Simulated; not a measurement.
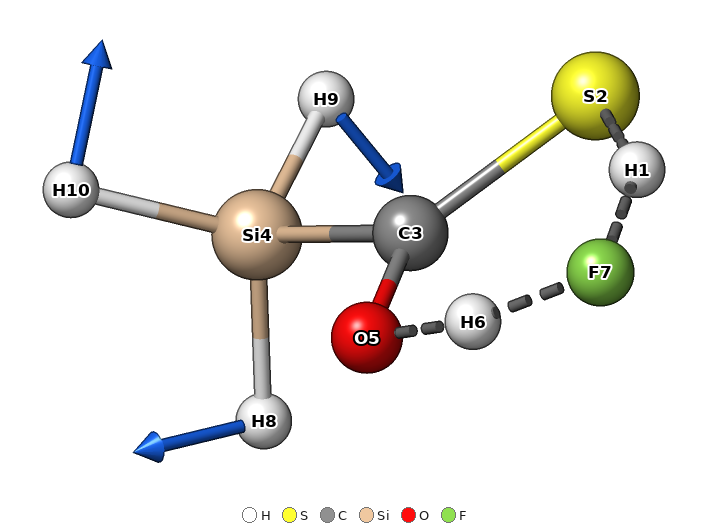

The arrows show one normal mode. Broken sticks mark bonds that form or break. Harmonic vibrations computed with RKS PBE0-D4/def2-TZVP at a stationary point of the same level. It is a saddle point of order 1.

Q: At what wavenumber does it lie?

A: 60 cm⁻¹; it is mode 2 of 24 counted from the lowest.

Time and hardware: the PBE0-D4/def2-TZVP vibrational analysis behind this (10 atoms in its input) took 2.5 min of wall time on 4 threads of Arm Neoverse V1. The host was shared, so the time is rough. The program was a development build.
